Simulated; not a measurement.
**How methods differ on InH3F− ([InFH3]-)**

The species is InH3F− (5 atoms), meant as a singlet with charge -1. As SMILES, `[H][In-]([H])([H])[F]`. Geometry: a GFN2-xTB relaxation, a rough one for these elements and not checked as a minimum.

```xyz
5

In    0.0017    0.0031   -0.1344
F     0.0095   -0.0193    1.8835
H     1.6439    0.0097   -0.5932
H    -0.8322    1.4253   -0.5650
H    -0.8229   -1.4189   -0.5910
```

Each level gives the energy change with the In1–H5 bond stretched from 1.706 to 4.265 Å (eV). The values are calculated.

```csv
level,kind,program,value (eV),less FCI/STO-3G,CPU time (all runs)
B3LYP/STO-3G (restricted),global hybrid,unnamed code,5.78,+0.72,4 s
BHLYP/STO-3G (restricted),global hybrid,unnamed code,6.73,+1.67,3.8 s
r2SCAN0/STO-3G (restricted),hybrid meta-GGA,unnamed code,6.27,+1.21,9.3 s
wB97M-V/STO-3G (restricted),range-separated hybrid,unnamed code,6.73,+1.67,45 s
CCSD(T)/STO-3G (restricted),coupled cluster or CI,unnamed code,4.75,-0.31,1.1 s
CCSD/STO-3G (restricted),coupled cluster or CI,unnamed code,5.22,+0.16,1.1 s
CCSDT(Q)/STO-3G (restricted),coupled cluster or CI,unnamed code,5.08,+0.02,2 s
CCSDT/STO-3G (restricted),coupled cluster or CI,unnamed code,5.07,+0.01,1.8 s
FCI/STO-3G,exact in the basis,unnamed code,5.06,0.00,24 s
```

FCI/STO-3G is exact within its basis and frozen core, so for wave-function methods in that basis the difference is their error; functionals converge differently with the basis, so for them it is only a difference. All-electron rows without a relativistic Hamiltonian named are non-relativistic. Sets without diffuse functions describe the anion poorly. The first shape isn't each level's own minimum. The values span 4.75 to 6.73 eV. All rows use very small basis sets, so even the best lies far from the true value. In the correlated wave-function rows the outer d shell of In is correlated, in sets not made for it. CPU times are rough (shared hosts): they show what a rung costs within a factor of a few.

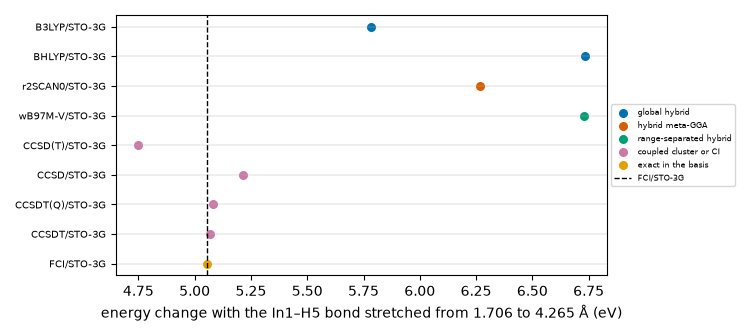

The values of the table, level by level.

Hardware used for the timed runs behind this: one thread of Arm Neoverse V2. The machines were shared with other jobs. The program was a development build.
